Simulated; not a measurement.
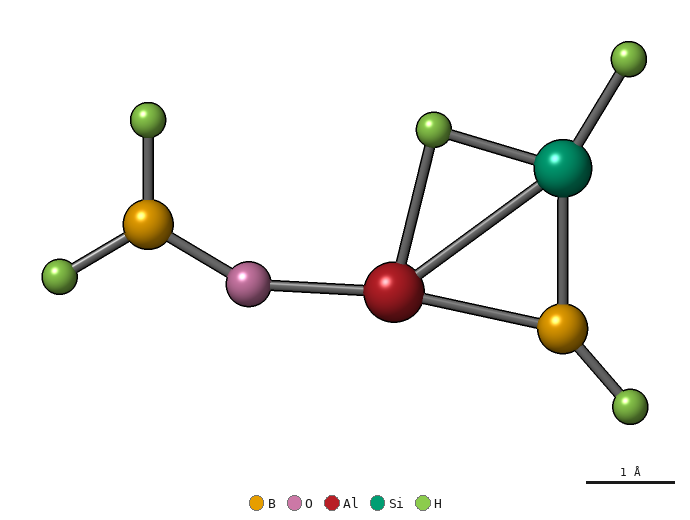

The picture shows the input geometry.

The calculation was set up as follows.

```yaml
crystal:
  periodic: [false, false, false]
  atoms:
    - {symbol: B, position_ang: [-1.240710, 1.788766, 1.598739]}
    - {symbol: O, position_ang: [-1.277433, 0.902836, 0.590076]}
    - {symbol: Al, position_ang: [-0.549449, -0.220335, -0.435878]}
    - {symbol: B, position_ang: [0.022025, -1.573618, -1.780455]}
    - {symbol: Si, position_ang: [1.616076, -1.276660, -0.877926]}
    - {symbol: H, position_ang: [-2.252275, 2.359626, 1.905505]}
    - {symbol: H, position_ang: [-0.205028, 1.997944, 2.177409]}
    - {symbol: H, position_ang: [-0.378037, -2.235955, -2.676795]}
    - {symbol: H, position_ang: [3.065297, -1.574854, -0.707204]}
    - {symbol: H, position_ang: [1.282535, -0.219048, 0.209529]}
basis:
  gaussian: {orbitals: def2-SVP}
hamiltonian: {xc: {name: BLYP}, dispersion: d3bj}
md: {timestep: 1 fs, n_steps: 20, ensemble: nve, temperature: 700, initial_velocities: maxwell_boltzmann, seed: 969}
```

It was started with:

```sh
dft run in.yaml --threads 2 --pin off --events-out ev --progress --plain --max-ram 4352MiB
```

What the program printed (its end):

```
mean field -17946.73799895 eV, -659.5304567254 hartree, gradient 1.1e-5 eV, S^2 0.000000; 1 other end points of the search recorded, 0 dependent functions left out
the calculation of the forces begins
reference -17946.73839892 eV, -659.5304714243 hartree; 25, 25 occupied and 78, 78 virtual orbitals, 1130 factors
md step    20: t =    20.00 fs  T =   333.1 K  F+E_penalty+E_count = -17947.18202466 eV  E_kin = 0.344434 eV  conserved = -17946.83759086 eV  (31 SCF iters, 3 dispersion substeps)
Total energy: -17947.18242463 eV, -659.5467890681 hartree
Atom 0 at    -1.174341     1.796683     1.614303 Å, force     0.304096     0.443635     1.407644 eV/Å
Atom 1 at    -1.368582     0.956560     0.571345 Å, force     0.162992    -0.213178    -0.089969 eV/Å
Atom 2 at    -0.577534    -0.248151    -0.430506 Å, force    -0.292850     0.349720    -0.188628 eV/Å
Atom 3 at     0.014827    -1.646023    -1.787154 Å, force     0.168011    -0.056112    -0.009817 eV/Å
Atom 4 at     1.681240    -1.210327    -0.907368 Å, force     0.117648    -1.077598     0.116145 eV/Å
Atom 5 at    -2.059648     2.437223     2.220193 Å, force    -0.048425    -0.408487    -0.817909 eV/Å
Atom 6 at    -0.074225     1.950421     2.192292 Å, force    -0.169609    -0.263684    -0.648923 eV/Å
Atom 7 at    -0.236171    -2.359503    -2.732467 Å, force    -0.179237     0.288963     0.061232 eV/Å
Atom 8 at     2.598621    -2.295041    -0.300184 Å, force     0.009630     0.536607    -0.247053 eV/Å
Atom 9 at     1.032229    -0.670120     0.407378 Å, force    -0.072255     0.400133     0.417278 eV/Å
Dipole moment:     0.086728    -0.131004     0.015095 e Å
```

The run converged.

Timing: the calculation behind this (10 atoms in its input) needed 45 s of wall time on 2 threads of Arm Neoverse V1. The host was shared with other jobs. The program was a development build.
